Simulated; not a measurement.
Input of the run:

```
crystal:
  lattice:
    - [7.3553430797, 0.0, 0.0]
    - [-3.6776715399, 6.3699139605, 0.0]
    - [0.0, 0.0, 4.2065953056]
  atoms:
    - { symbol: Cm, position: [0.3333333333, 0.6666666667, 0.25], spin: 7.0 }
    - { symbol: Cm, position: [0.6666666667, 0.3333333333, 0.75], spin: 7.0 }
    - { symbol: Cl, position: [0.3856647219, 0.3001651912, 0.25] }
    - { symbol: Cl, position: [0.6998348088, 0.0854995307, 0.25] }
    - { symbol: Cl, position: [0.9145004693, 0.6143352781, 0.25] }
    - { symbol: Cl, position: [0.6143352781, 0.6998348088, 0.75] }
    - { symbol: Cl, position: [0.3001651912, 0.9145004693, 0.75] }
    - { symbol: Cl, position: [0.0854995307, 0.3856647219, 0.75] }
basis:
  ecutwfc: 420
  ecutrho_ratio: 4
kpoints:
  mp_grid: { grid: [4, 4, 6] }
hamiltonian:
  xc: pbe
  hubbard:
    sites: [{ species: Cm, l: f, u_eff: self-consistent, starting_u: 4.0 }]
    lr: { qmesh: [2, 2, 2], max_cycles: 8 }
scf:
  occupations: { method: gaussian, width: 0.05 }
output:
  forces: true
  stress: true
  eigenvalues: true
  populations: true
  hubbard: { sites: [{ species: Cm, l: f }] }
  dos: { projected: true, de: 0.02 }
  write_density: true
  write_potential: true
  elf: true
  volumetric_format: npy
magnetization:
  spin_polarized: true
checkpoint:
  read: start.run
  write: ck
  compress: false
  write_wavefunctions: false
  write_every: 100000
```

Run as:
```bash
dft run input.yaml --threads 8 --pin off --max-ram 12288MiB --backend cpu --events-out ev --progress --plain --runs-dir out
```

How will the Cm f shell be filled?

Counting eigenvalues over 0.6 as filled, Cm has 7 filled f states (f⁷), 7 up and 0 down; the eigenvalues sum to 7.1.

The run may have settled in a state above the lowest, so this need not be the ground state. Spin-orbit coupling is left out, which matters for Cm.

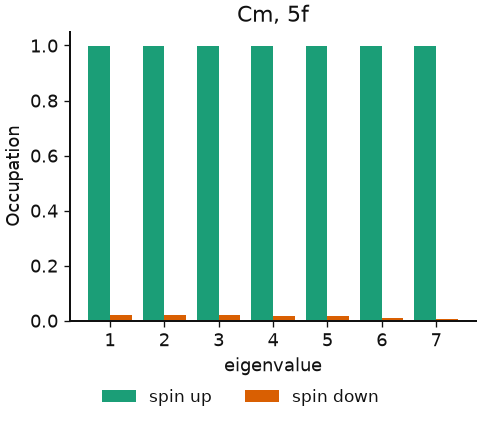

Eigenvalues of the local occupation matrix of the f shell (Löwdin-orthogonalised atomic projectors).

Timing: the calculation behind this (8 atoms in its input) needed 4.9 min (wall time) on 8 threads of Arm Neoverse V1, with a peak memory of 2.3 GiB. The host was shared, and the program was a development build.
